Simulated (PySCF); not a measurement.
## Electronic structure of C$_{3}$H$_{8}$BFSi in real space

```xyz
14

B     2.6646    0.0216   -0.3755
Si    0.8818   -0.6398   -0.4011
C    -0.5272    0.4333   -1.1476
C    -0.5247    0.4577    0.3492
C    -1.6670   -0.1951    1.0626
F    -1.2919   -0.6038    2.3275
H     2.8966    1.1692   -0.3870
H     3.5762   -0.7123   -0.3516
H     0.3812   -2.0203   -0.3950
H    -1.3637   -0.0661   -1.6137
H    -0.2809    1.3618   -1.6402
H    -0.2261    1.3934    0.8055
H    -2.0083   -1.0919    0.5364
H    -2.5112    0.4918    1.2084
```

Geometry: GFN2-xTB.

Computed with B3LYP/def2-SVPD, SCF density, gas phase (PySCF).

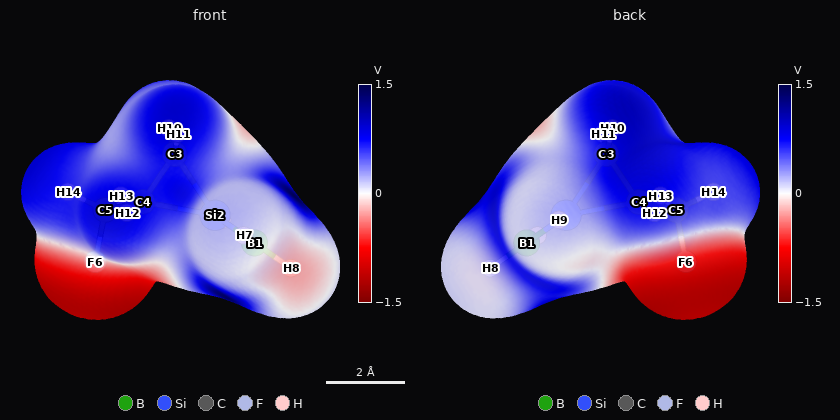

Figure 1. The electrostatic potential painted on the density surface at 0.002 e/bohr³, seen from the front and from behind; the colour scale runs from red (negative) to blue (positive).

**Describe the electrostatic potential map.**

The most negative region (about −1.2 V, or −28 kcal/mol for a unit charge) lies over F6, the most positive (about +1.3 V, or +30 kcal/mol for a unit charge) over B1.

**How polar is the molecule by this calculation?**

Its dipole moment is 2.06 D.

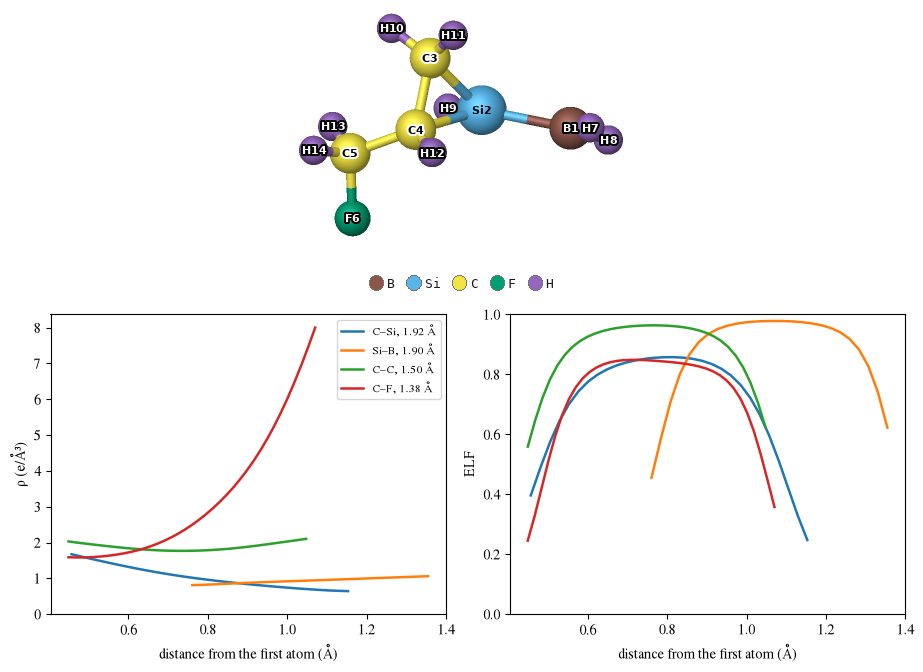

Figure 2. Total electron density and electron localisation function along straight lines between neighbouring atoms. The curves leave out the atomic cores. The structure is drawn too.

**Compare the contacts.**

C–Si (1.92 Å): the density is about 0.78 e/Å³ at the midpoint; the ELF peaks at about 0.85 between the atoms, as expected for a covalent bond.
Si–B (1.90 Å): ρ is about 0.9 e/Å³ halfway; the ELF peaks at about 1 between the atoms; a shared electron pair.
C–C (1.50 Å): the density is about 1.8 e/Å³ at the midpoint; the ELF peaks at about 0.95 between the atoms (a shared electron pair).
C–F (1.38 Å): ρ is about 2.1 e/Å³ halfway, with its minimum of 1.6 e/Å³ about 0.5 Å from C; the ELF peaks at about 0.85 between the atoms: a shared but strongly polarised pair.

Timing: the TDDFT B3LYP/def2-SVPD run behind this (14 atoms in its input) took 30 s of wall time on one thread of Arm Neoverse V2, with a peak memory of 0.69 GiB. The host was shared with other jobs.
